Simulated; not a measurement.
**CH₅GeNSSi: molecular dynamics (part 3 of 3)**

The same run, continued: CH₅GeNSSi; RKS BLYP-d4/def2-SVP. The geometry comes from this level: PBE0-D4/def2-TZVP.

Geometry of the input (Å):
```
Si -1.7152  0.2822  -0.4439
S  -0.6583  -1.4127  -1.1534
Ge 1.4049  -0.4807  -1.5030
C  2.0428  -0.5133  1.7586
N  1.7953  -0.3636  0.6540
H  -1.7672  1.3684  -1.4561
H  -1.0981  0.8262  0.7979
H  -3.1092  -0.1307  -0.1169
H  0.9201  1.0290  -1.3283
H  2.2683  -0.6561  2.7943
```

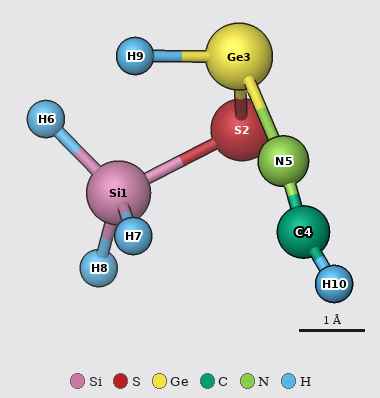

*The geometry at step 41 of the log (ball-and-stick view, seen at a tilt; atoms are numbered from 1 in the order of the input).*

## Trajectory as extended XYZ, continued
```
10
Properties=species:S:1:pos:R:3:forces:R:3 step=30 time_fs=30.0 energy=-77824.75666 temperature=783.0
Si   -1.7325    0.3330   -0.4830    0.6225  -0.0865  -2.1647
S    -0.7058   -1.5463   -1.2154   -0.4273   1.7541   0.7391
Ge    1.3715   -0.4472   -1.4574    0.9401  -0.2001  -1.3518
C     2.0501   -0.5404    1.7783    0.6540  -0.1890   2.4965
N     2.0943   -0.3716    0.6520   -0.7981   0.6970  -2.9974
H    -1.9416    1.5087   -1.4494    0.1109  -0.6903  -0.3250
H    -0.9982    1.1316    0.4518    0.7539   0.1173   1.4479
H    -3.0682    0.0093   -0.1132   -1.3613  -0.4920   0.7596
H     1.1003    1.2252   -1.4473   -0.3107  -0.6414   0.4163
H     2.2743   -0.5830    2.8174   -0.1841  -0.2690   0.9795
10
Properties=species:S:1:pos:R:3:forces:R:3 step=31 time_fs=31.0 energy=-77824.76729 temperature=790.6
Si   -1.7338    0.3314   -0.4883    0.5030  -0.3506  -1.1447
S    -0.7092   -1.5463   -1.2146   -0.4192   1.7085   0.7064
Ge    1.3712   -0.4465   -1.4572    0.8644   0.1379  -1.3771
C     2.0454   -0.5413    1.7802    0.9731  -0.2490   3.6568
N     2.1041   -0.3730    0.6547   -0.8130   0.7173  -3.1080
H    -1.9198    1.4713   -1.4333    0.0034  -0.2014  -0.7262
H    -0.9641    1.1216    0.4691    0.4168  -0.1772   1.0403
H    -3.0941    0.0200   -0.0881   -0.7838  -0.3556   0.5804
H     1.1107    1.2905   -1.4799   -0.2592  -1.0097   0.4334
H     2.3180   -0.5842    2.8375   -0.4854  -0.2201  -0.0614
10
Properties=species:S:1:pos:R:3:forces:R:3 step=33 time_fs=33.0 energy=-77824.61959 temperature=652.3
Si   -1.7361    0.3276   -0.4995    0.2213  -1.0355   1.1510
S    -0.7164   -1.5447   -1.2123   -0.3625   1.5837   0.6292
Ge    1.3711   -0.4451   -1.4574    0.7433   0.4412  -1.3486
C     2.0386   -0.5437    1.7930    1.5482  -0.0540   2.9761
N     2.1221   -0.3743    0.6539   -0.9490   0.4646  -1.3794
H    -1.8770    1.3962   -1.4261   -0.1755   0.8534  -1.5143
H    -0.8876    1.0938    0.5291   -0.3604  -0.6829   0.0941
H    -3.1620    0.0327   -0.0233    0.4842  -0.0610   0.0852
H     1.1244    1.3898   -1.5326   -0.2132  -1.3564   0.4635
H     2.3888   -0.5924    2.8686   -0.9364  -0.1530  -1.1567
10
Properties=species:S:1:pos:R:3:forces:R:3 step=34 time_fs=34.0 energy=-77824.52648 temperature=564.6
Si   -1.7371    0.3252   -0.5048    0.1195  -1.1889   1.9279
S    -0.7202   -1.5432   -1.2108   -0.3250   1.5018   0.5876
Ge    1.3711   -0.4443   -1.4577    0.6944   0.4915  -1.3364
C     2.0370   -0.5450    1.8034    1.6968   0.1514   1.3763
N     2.1301   -0.3745    0.6518   -1.0691   0.2561   0.1118
H    -1.8578    1.3685   -1.4426   -0.2085   1.1022  -1.6413
H    -0.8527    1.0710    0.5626   -0.6641  -0.7875  -0.2906
H    -3.1919    0.0375    0.0114    0.9256   0.0441  -0.1446
H     1.1281    1.4205   -1.5523   -0.2024  -1.4264   0.4752
H     2.4115   -0.5989    2.8692   -0.9672  -0.1444  -1.0659
10
Properties=species:S:1:pos:R:3:forces:R:3 step=35 time_fs=35.0 energy=-77824.47080 temperature=510.8
Si   -1.7381    0.3224   -0.5093    0.0436  -1.0534   2.2412
S    -0.7241   -1.5412   -1.2092   -0.2802   1.4086   0.5436
Ge    1.3713   -0.4434   -1.4583    0.6477   0.5287  -1.3212
C     2.0367   -0.5462    1.8148    1.7049   0.3693  -0.5826
N     2.1374   -0.3744    0.6496   -1.1994   0.0571   1.5850
H    -1.8406    1.3514   -1.4747   -0.2004   1.0088  -1.4415
H    -0.8242    1.0408    0.5933   -0.8771  -0.7919  -0.5782
H    -3.2128    0.0427    0.0449    1.1991   0.1138  -0.3326
H     1.1300    1.4374   -1.5675   -0.1910  -1.4843   0.4869
H     2.4250   -0.6067    2.8596   -0.8472  -0.1567  -0.6005
10
Properties=species:S:1:pos:R:3:forces:R:3 step=36 time_fs=36.0 energy=-77824.45306 temperature=492.8
Si   -1.7390    0.3193   -0.5131   -0.0018  -0.6828   2.1283
S    -0.7280   -1.5389   -1.2074   -0.2285   1.3059   0.4965
Ge    1.3715   -0.4425   -1.4590    0.6088   0.5153  -1.2999
C     2.0378   -0.5471    1.8258    1.5671   0.5647  -2.5371
N     2.1439   -0.3744    0.6486   -1.3126  -0.0949   2.7752
H    -1.8253    1.3439   -1.5207   -0.1723   0.6425  -0.9552
H    -0.8040    1.0030    0.6186   -1.0013  -0.7175  -0.7704
H    -3.2224    0.0491    0.0751    1.3243   0.1524  -0.4743
H     1.1299    1.4402   -1.5781   -0.1844  -1.4929   0.4965
H     2.4304   -0.6160    2.8442   -0.5992  -0.1929   0.1403
10
Properties=species:S:1:pos:R:3:forces:R:3 step=37 time_fs=37.0 energy=-77824.46225 temperature=502.6
Si   -1.7400    0.3159   -0.5162   -0.0084  -0.2381   1.7538
S    -0.7320   -1.5361   -1.2055   -0.1714   1.1965   0.4457
Ge    1.3719   -0.4415   -1.4599    0.5771   0.4458  -1.2740
C     2.0402   -0.5476    1.8347    1.3521   0.7077  -4.0857
N     2.1494   -0.3743    0.6495   -1.3859  -0.1783   3.5192
H    -1.8116    1.3426   -1.5758   -0.1478   0.1776  -0.3335
H    -0.7935    0.9582    0.6364   -1.0464  -0.5860  -0.8775
H    -3.2192    0.0569    0.1008    1.3286   0.1659  -0.5724
H     1.1281    1.4288   -1.5839   -0.1841  -1.4458   0.5032
H     2.4301   -0.6272    2.8301   -0.3140  -0.2454   0.9212
10
Properties=species:S:1:pos:R:3:forces:R:3 step=38 time_fs=38.0 energy=-77824.51053 temperature=550.6
Si   -1.7409    0.3125   -0.5187    0.0280   0.1368   1.2753
S    -0.7361   -1.5330   -1.2034   -0.1101   1.0811   0.3904
Ge    1.3723   -0.4405   -1.4609    0.5479   0.3516  -1.2492
C     2.0436   -0.5474    1.8404    1.2037   0.7565  -4.7595
N     2.1541   -0.3744    0.6528   -1.4045  -0.1830   3.7302
H    -1.7994    1.3429   -1.6341   -0.1379  -0.2347   0.2691
H    -0.7930    0.9079    0.6458   -1.0150  -0.4099  -0.9022
H    -3.2032    0.0662    0.1209    1.2236   0.1577  -0.6270
H     1.1246    1.4034   -1.5848   -0.1869  -1.3727   0.5087
H     2.4267   -0.6407    2.8249   -0.1489  -0.2835   1.3642
10
Properties=species:S:1:pos:R:3:forces:R:3 step=40 time_fs=40.0 energy=-77824.74888 temperature=774.8
Si   -1.7427    0.3058   -0.5224    0.2331   0.4783   0.1942
S    -0.7443   -1.5257   -1.1990    0.0241   0.8262   0.2631
Ge    1.3733   -0.4382   -1.4635    0.5047   0.0379  -1.2232
C     2.0534   -0.5454    1.8406    1.3582   0.4144  -2.6391
N     2.1604   -0.3750    0.6669   -1.2542   0.0515   2.4649
H    -1.7789    1.3341   -1.7382   -0.1548  -0.6879   1.1259
H    -0.8201    0.7976    0.6393   -0.6715   0.0686  -0.6388
H    -3.1384    0.0892    0.1433    0.6222   0.0737  -0.5631
H     1.1121    1.3141   -1.5721   -0.2145  -1.0933   0.5137
H     2.4152   -0.6757    2.8520   -0.4472  -0.1694   0.5024
10
Properties=species:S:1:pos:R:3:forces:R:3 step=41 time_fs=41.0 energy=-77824.84245 temperature=861.8
Si   -1.7436    0.3027   -0.5241    0.4007   0.4690  -0.4531
S    -0.7485   -1.5217   -1.1966    0.1019   0.6819   0.1905
Ge    1.3739   -0.4371   -1.4650    0.5150  -0.3436  -1.2086
C     2.0599   -0.5438    1.8369    1.4512   0.0510  -0.4239
N     2.1623   -0.3753    0.6768   -1.1005   0.2751   1.0834
H    -1.7708    1.3206   -1.7758   -0.1706  -0.7395   1.3574
H    -0.8443    0.7421    0.6260   -0.3325   0.3615  -0.3113
H    -3.0952    0.1021    0.1460    0.0882  -0.0032  -0.4160
H     1.1028    1.2528   -1.5583   -0.2669  -0.7225   0.5045
H     2.4041   -0.6961    2.8760   -0.6867  -0.0297  -0.3229
10
Properties=species:S:1:pos:R:3:forces:R:3 step=42 time_fs=42.0 energy=-77824.84602 temperature=864.9
Si   -1.7442    0.2997   -0.5260    0.6022   0.3817  -1.1771
S    -0.7525   -1.5175   -1.1942    0.1973   0.5260   0.1121
Ge    1.3746   -0.4360   -1.4668    0.5495  -0.8923  -1.1629
C     2.0675   -0.5422    1.8329    1.4123  -0.3508   1.8705
N     2.1634   -0.3753    0.6875   -0.9331   0.5356  -0.5907
H    -1.7644    1.3000   -1.8004   -0.1852  -0.6990   1.4682
H    -0.8717    0.6901    0.6097    0.1025   0.6650   0.1386
H    -3.0512    0.1149    0.1448   -0.5773  -0.0963  -0.1914
H     1.0911    1.1846   -1.5398   -0.3530  -0.1775   0.4897
H     2.3864   -0.7168    2.8969   -0.8152   0.1076  -0.9570
10
Properties=species:S:1:pos:R:3:forces:R:3 step=43 time_fs=43.0 energy=-77824.76308 temperature=788.0
Si   -1.7447    0.2969   -0.5282    0.7990   0.2465  -1.8658
S    -0.7566   -1.5132   -1.1917    0.3082   0.3557   0.0299
Ge    1.3753   -0.4350   -1.4686    0.6220  -1.6383  -1.0951
C     2.0763   -0.5408    1.8304    1.2446  -0.7027   3.7336
N     2.1638   -0.3751    0.6977   -0.7840   0.7833  -2.2068
H    -1.7597    1.2727   -1.8110   -0.1958  -0.5758   1.4590
H    -0.8982    0.6445    0.5948    0.5646   0.9401   0.6384
H    -3.0127    0.1267    0.1417   -1.2703  -0.1892   0.0692
H     1.0759    1.1147   -1.5165   -0.4867   0.5775   0.4742
H     2.3609   -0.7364    2.9087   -0.8015   0.2029  -1.2365
10
Properties=species:S:1:pos:R:3:forces:R:3 step=44 time_fs=44.0 energy=-77824.65358 temperature=687.4
Si   -1.7449    0.2942   -0.5311    0.9239   0.0810  -2.2735
S    -0.7605   -1.5087   -1.1893    0.4262   0.1679  -0.0530
Ge    1.3762   -0.4343   -1.4706    0.7367  -2.5147  -1.0367
C     2.0861   -0.5400    1.8308    0.9960  -0.9129   4.6760
N     2.1637   -0.3742    0.7065   -0.6766   0.9559  -3.3248
H    -1.7569    1.2399   -1.8075   -0.2009  -0.3664   1.3147
H    -0.9192    0.6079    0.5859    0.9309   1.1389   1.0452
H    -2.9864    0.1368    0.1394   -1.8043  -0.2576   0.2772
H     1.0561    1.0503   -1.4887   -0.6690   1.4821   0.4702
H     2.3278   -0.7541    2.9087   -0.6629   0.2259  -1.0955
10
Properties=species:S:1:pos:R:3:forces:R:3 step=45 time_fs=45.0 energy=-77824.60355 temperature=641.9
Si   -1.7448    0.2915   -0.5348    0.9113  -0.1170  -2.1134
S    -0.7643   -1.5042   -1.1868    0.5431  -0.0360  -0.1333
Ge    1.3771   -0.4338   -1.4728    0.8550  -3.2702  -1.0081
C     2.0967   -0.5400    1.8350    0.7159  -0.9054   4.3525
N     2.1631   -0.3727    0.7129   -0.6149   1.0018  -3.6140
H    -1.7560    1.2036   -1.7915   -0.2008  -0.0584   1.0080
H    -0.9314    0.5822    0.5871    1.0733   1.2259   1.1981
H    -2.9774    0.1444    0.1396   -1.9854  -0.2817   0.3328
H     1.0298    1.0001   -1.4564   -0.8562   2.2903   0.4890
H     2.2883   -0.7696    2.8981   -0.4412   0.1508  -0.5116
10
Properties=species:S:1:pos:R:3:forces:R:3 step=47 time_fs=47.0 energy=-77824.78070 temperature=806.2
Si   -1.7437    0.2858   -0.5440    0.4721  -0.6498   0.1489
S    -0.7714   -1.4953   -1.1821    0.7442  -0.4660  -0.2740
Ge    1.3793   -0.4343   -1.4774    0.7395  -3.1516  -0.9676
C     2.1193   -0.5418    1.8527    0.2618  -0.2976   0.7065
N     2.1608   -0.3678    0.7187   -0.5197   0.7128  -1.8703
H    -1.7600    1.1333   -1.7353   -0.1958   0.8644  -0.1373
H    -0.9260    0.5657    0.6221    0.6038   1.0838   0.6003
H    -3.0140    0.1517    0.1484   -1.1932  -0.2142  -0.0718
H     0.9519    0.9690   -1.3775   -0.8587   2.3522   0.5038
H     2.1989   -0.7981    2.8714   -0.0540  -0.2339   1.3614
10
Properties=species:S:1:pos:R:3:forces:R:3 step=48 time_fs=48.0 energy=-77824.89999 temperature=918.6
Si   -1.7428    0.2827   -0.5488    0.1708  -0.9186   1.7150
S    -0.7746   -1.4910   -1.1798    0.8239  -0.6729  -0.3307
Ge    1.3806   -0.4352   -1.4800    0.4148  -2.2534  -0.8652
C     2.1311   -0.5433    1.8633    0.1488  -0.0129  -0.9706
N     2.1590   -0.3645    0.7193   -0.4302   0.4710  -0.5343
H    -1.7648    1.1082   -1.7060   -0.1978   1.3791  -0.8358
H    -0.9131    0.5736    0.6503    0.1843   0.9209   0.0815
H    -3.0521    0.1520    0.1531   -0.5310  -0.1654  -0.3696
H     0.9001    0.9886   -1.3308   -0.5756   1.5709   0.4105
H     2.1526   -0.8146    2.8731   -0.0081  -0.3187   1.6993
10
Properties=species:S:1:pos:R:3:forces:R:3 step=49 time_fs=49.0 energy=-77824.96616 temperature=981.5
Si   -1.7419    0.2793   -0.5530   -0.1051  -1.0248   2.9923
S    -0.7776   -1.4869   -1.1776    0.8944  -0.8622  -0.3790
Ge    1.3819   -0.4364   -1.4826    0.0049  -1.2246  -0.6909
C     2.1429   -0.5447    1.8731    0.0199   0.0292  -1.6062
N     2.1570   -0.3609    0.7195   -0.3126   0.2335   0.6488
H    -1.7715    1.0962   -1.6847   -0.2023   1.7424  -1.3471
H    -0.8984    0.5903    0.6792   -0.2081   0.7402  -0.3929
H    -3.0953    0.1508    0.1542    0.0779  -0.1300  -0.6144
H     0.8429    1.0232   -1.2801   -0.1951   0.6641   0.2430
H     2.1063   -0.8343    2.8910    0.0259  -0.1678   1.1465
10
Properties=species:S:1:pos:R:3:forces:R:3 step=50 time_fs=50.0 energy=-77824.95911 temperature=975.7
Si   -1.7411    0.2756   -0.5562   -0.3410  -0.8135   3.6454
S    -0.7803   -1.4831   -1.1756    0.9629  -1.0275  -0.4208
Ge    1.3832   -0.4378   -1.4854   -0.3882  -0.3415  -0.4696
C     2.1548   -0.5462    1.8815   -0.2154  -0.1229  -1.4472
N     2.1548   -0.3571    0.7201   -0.1879   0.0266   1.5388
H    -1.7802    1.1009   -1.6763   -0.1990   1.7870  -1.4414
H    -0.8857    0.6140    0.7044   -0.5175   0.5605  -0.7520
H    -3.1377    0.1483    0.1494    0.5533  -0.1131  -0.7719
H     0.7837    1.0642   -1.2271    0.1794  -0.1023   0.0425
H     2.0603   -0.8555    2.9199    0.1534   0.1468   0.0762
```

## Results in brief

| quantity | value |
| --- | --- |
| outcome | finished |
| mean temperature over the second half | 744 K |
| trajectory | 50 steps, 50 fs |
| ensemble | nve |
| temperature in the input | 1500 K |
| time step | 1 fs |
| potential energy (last step) | −77824.9595 eV |
| mean-field energy (last step) | −77824.3255 eV |
| dispersion energy (last step) | −0.6340 eV |
| SCF solution under orbital rotations (last step) | stable |
| largest force (length of the vector) (last step) | 3.751 eV/Å |
| dipole moment (last step) | 5.10 D |
| wall time | 59 s (CPU time 3.7 min) |
| peak memory | 0.49 GiB |

## Remarks

So short a trajectory is not equilibrated.

Hardware used: 4 threads of Arm Neoverse V2. The host was shared with other jobs. The program was a development build.
